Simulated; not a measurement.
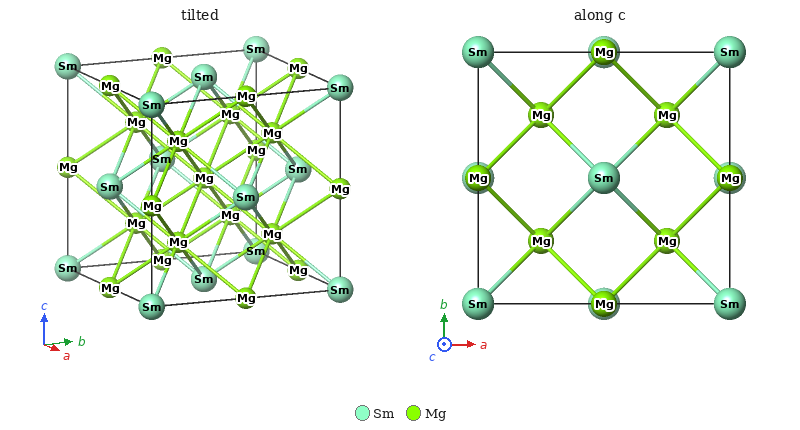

A ball-and-stick rendering, viewed slightly off an axis and along the c axis. One conventional unit cell is framed, with atoms on its boundary repeated.

Lattice parameters: a = 7.439 Å, b = 7.439 Å, c = 7.439 Å, α = 90.00°, β = 90.00°, γ = 90.00°.

Bond cut-offs: Mg–Mg up to 3.44 Å, Mg–Sm up to 3.61 Å (cut-off distances).

Formula?

Answer. SmMg3. The cell holds 4 Sm, 12 Mg, counting shared atoms by their share.

Give the crystal system and centring.

Answer. Face-centred cubic.

What space-group symmetry does the structure have?

Answer. Fm-3m (No. 225), with Sm on 4a, Mg on 4b and Mg on 8c.

To which structure type does it belong?

Answer. D0₃ (BiF₃ or Fe₃Al type).

Describe the bonded network.

Answer. The bonds build a three-dimensional framework.

Origin of the cell: a structure type known for this compound. Earlier steps of the study may have refined or changed the cell and positions. It went into a calculation with the program.

Cost: the PBE+U single point behind this (4 atoms in its input) took 4.5 s of wall time on 2 threads of Arm Neoverse V2, with a peak memory of 0.43 GiB. The host was shared, so the time is rough. The program was a development build.
